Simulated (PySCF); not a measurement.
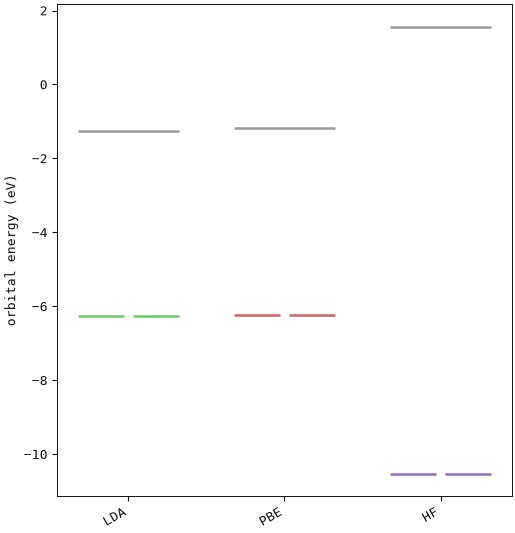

Frontier orbital energies of GaNH₆, SMILES [NH3+][GaH3-], singlet at one geometry, def2-SVPD, PySCF 2.14.0, at a PBE0-D3(BJ)/def2-SVP geometry (no frequency check). Empty levels are grey, levels within 0.1 eV stand side by side; all columns show the same few orbitals around the gap.

> Compare the HOMO-LUMO separations.

The separation grows from 5.02 eV (LDA) to 12.10 eV (HF).

```csv
level,HOMO (eV),LUMO (eV),separation (eV)
LDA,−6.27,−1.25,5.02
PBE,−6.23,−1.19,5.04
HF,−10.53,1.57,12.10
```

Limits of at least one run: empty levels above zero depend strongly on the basis.

Timing: 3 timed runs behind this (inputs of 8 atoms) needed 3.2 to 14 s of wall time each, on one thread of Arm Neoverse V2. The hosts were shared with other jobs.
